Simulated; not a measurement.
**Single-point calculation of PaO3**

PaO3 (Pm-3m, 4 atoms in the cell), set up with DFT, PBEsol, plane waves, PAW.

The structure was built on a prototype by a generator; it need not be a known phase. Figures and captions count atoms from 1; the log counts them from 0 in places.

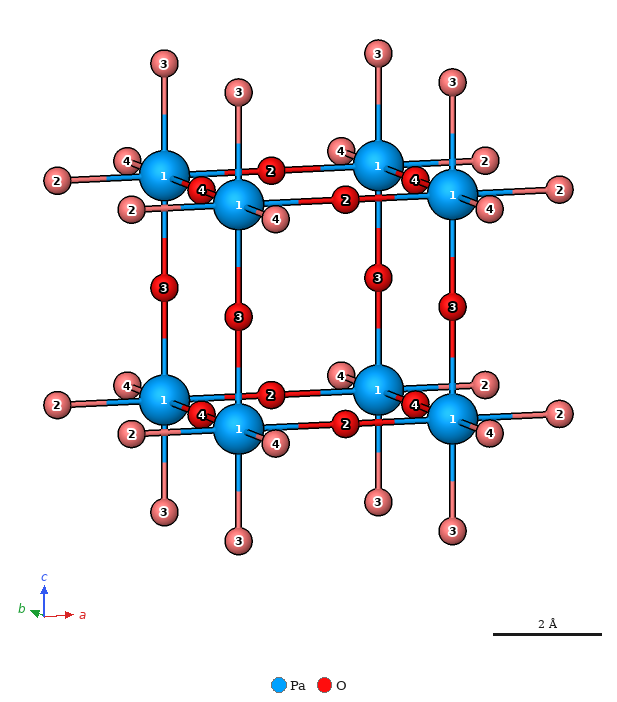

The input geometry (ball-and-stick view of the cell of the calculation, seen slightly off an axis; neighbours outside the cell are drawn fainter; atoms are numbered from 1 in the order of the input). Near neighbours in the crystal (not all of them lie inside the picture): Pa has 6 O at 2.10 Å; O has 2 Pa at 2.10 Å.

**Input file**
```yaml
crystal:
  lattice:
    - [4.2089921213, 0.0, 0.0]
    - [0.0, 4.2089921213, 0.0]
    - [0.0, 0.0, 4.2089921213]
  atoms:
    - { symbol: Pa, position: [0.0, 0.0, 0.0] }
    - { symbol: O, position: [0.5, 0.0, 0.0] }
    - { symbol: O, position: [0.0, 0.0, 0.5] }
    - { symbol: O, position: [0.0, 0.5, 0.0] }
basis:
  ecutwfc: "400 K"
  ecutrho_ratio: 4
kpoints:
  mp_grid: { grid: [8, 8, 8] }
hamiltonian:
  xc: pbesol
scf:
  occupations: { method: gaussian, width: 0.05 }
  max_iter: 100
output:
  forces: true
  stress: true
```

Launch command:
```bash
dft run input.yaml --threads 4 --pin off --max-ram 4096MiB --backend cpu --events-out ev --progress --plain --runs-dir out
```

**Log**
```
Error: inconsistent input (basis.ecutwfc, kpoints): the smallest per-k basis holds n_pw = 0 plane waves (k-point 1, counted from 0 among those solved) but the deck needs at least 17 band(s) per channel, and no run solves more bands than the smallest per-k basis has plane waves; raise basis.ecutwfc until the smallest per-k basis, which caps the automatic band count, holds at least 17 plane waves
```

**What the run reported**

```csv
quantity,value
outcome,refused by the program
space group (tolerance 0.01 Å),Pm-3m (221)
hardware,"4 threads of Arm Neoverse V1, 24 GiB of memory available, shared host"
```

This input holds a deliberate fault: a cutoff in the wrong unit (`basis.ecutwfc`). The program refused the input: “inconsistent input (basis.ecutwfc, kpoints): the smallest per-k basis holds n_pw = 0 plane waves (k-point 1, counted from 0 among those solved) but the deck needs at least 17 band(s) per channel, and no run solves more bands than the smallest per-k basis has plane waves …”

The run behind this (4 atoms in its input) lasted 0.16 s of wall time on 4 threads of Arm Neoverse V1. The machine was shared, and the program was a development build.
